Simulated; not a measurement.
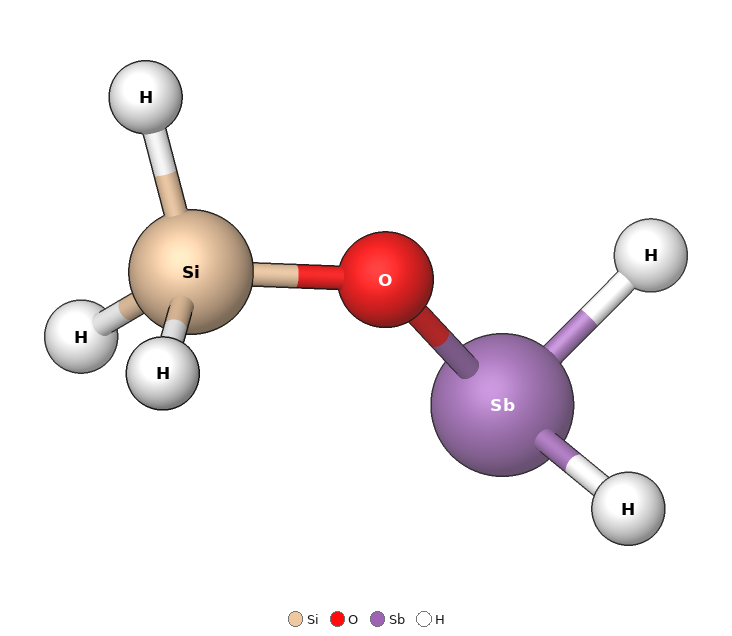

The structure as it stands in the input.

Input file:

```yaml
crystal:
  periodic: [false, false, false]
  atoms:
    - {symbol: Si, position_ang: [-0.877601, 1.026110, -0.354250]}
    - {symbol: O, position_ang: [0.108207, 0.001751, 0.450136]}
    - {symbol: Sb, position_ang: [1.416930, -1.333419, -0.152825]}
    - {symbol: H, position_ang: [-2.268582, 0.498217, -0.392203]}
    - {symbol: H, position_ang: [-0.414993, 1.216610, -1.760411]}
    - {symbol: H, position_ang: [-0.879753, 2.341484, 0.336346]}
    - {symbol: H, position_ang: [2.399635, -1.148813, 1.238787]}
    - {symbol: H, position_ang: [0.608355, -2.659042, 0.578619]}
basis:
  gaussian: {orbitals: def2-SVP}
hamiltonian: {xc: {name: revPBE}, dispersion: d3bjatm}
md: {timestep: 1 fs, n_steps: 50, ensemble: nvt_nose_hoover, temperature: 1500, initial_velocities: maxwell_boltzmann, seed: 28}
```

Command:

```sh
dft run in.yaml --threads 2 --pin off --events-out ev --progress --plain --max-ram 4352MiB
```

Result (its end):

```
mean field -16538.08639975 eV, -607.7634652733 hartree, gradient 1.9e-5 eV, S^2 0.000000; 1 other end points of the search recorded, 0 dependent functions left out
the calculation of the forces begins
reference -16538.08644824 eV, -607.7634670554 hartree; 25, 25 occupied and 58, 58 virtual orbitals, 945 factors
md step    50: t =    50.00 fs  T =   858.5 K  F+E_penalty+E_count = -16538.43956241 eV  E_kin = 0.665821 eV  conserved = -16537.83240165 eV  (27 SCF iters, 3 dispersion substeps)
Total energy: -16538.43961090 eV, -607.7764455435 hartree
Atom 0 at    -1.173144     1.198509    -0.294176 Å, force     1.639280    -2.917518     1.250260 eV/Å
Atom 1 at     0.269190     0.301314     0.140111 Å, force    -0.566705     0.024184    -0.167392 eV/Å
Atom 2 at     1.482567    -1.413071    -0.123250 Å, force    -1.327063     1.561510    -1.475466 eV/Å
Atom 3 at    -2.412990     0.254515    -0.323265 Å, force     0.482181     0.651676     0.111116 eV/Å
Atom 4 at    -0.958754     1.842980    -1.529350 Å, force     0.050000     0.599398    -2.108382 eV/Å
Atom 5 at    -1.213320     2.382714     0.556558 Å, force    -0.371688     0.403968     0.984720 eV/Å
Atom 6 at     1.700695    -1.718852     1.523734 Å, force    -0.368745    -0.359294     0.847691 eV/Å
Atom 7 at     0.079820    -2.449503    -0.552022 Å, force     0.462741     0.036074     0.557453 eV/Å
Dipole moment:     0.195211    -0.362408    -0.054026 e Å
```

Self-consistency was reached.

Timing: the run behind this (8 atoms in its input) needed 49 s (wall time) on 2 threads of Arm Neoverse V2. The host was shared with other jobs. The program was a development build.
